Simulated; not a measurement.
# 76SiO₂–24K₂O (mol %) glass: a cell of the computed structure

A 76SiO₂–24K₂O (mol %) glass at 2.31 g/cm³. 114 atoms were held at 4000 K as a melt, then quenched to 300 K at 25 K/ps, with the pair potential of Pedone and co-workers (2006), and the energy was minimised. The frame is the periodic cell; solids at its faces reach over the edge.

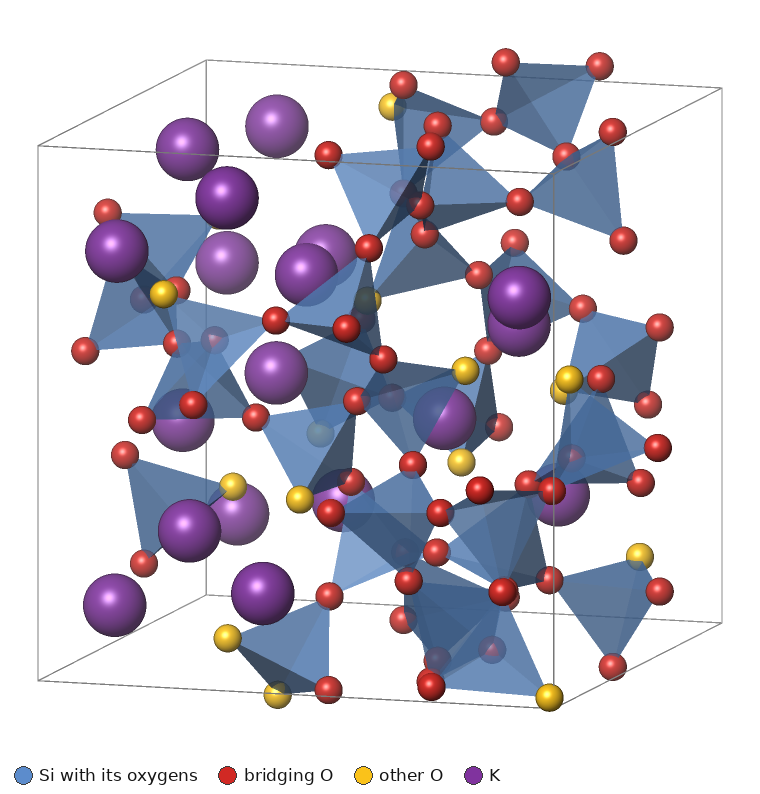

Each solid has a Si atom inside and that atom's oxygens at its corners. 49 of the 67 oxygens (red) bridge: they belong to two or more such atoms. The other 18 (yellow) don't. Neighbouring polyhedra share one corner each, never an edge. From a yellow oxygen the nearest K is 2.6 Å away on average, from a red one 3.3 Å: K sits where the network is cut.

Measured cost: 38 s on 4 threads of Arm Neoverse V1, shared host (SCF, PBE, K18Si29O67, 114 atoms, k-mesh 1×1×1, cutoff 420 eV).
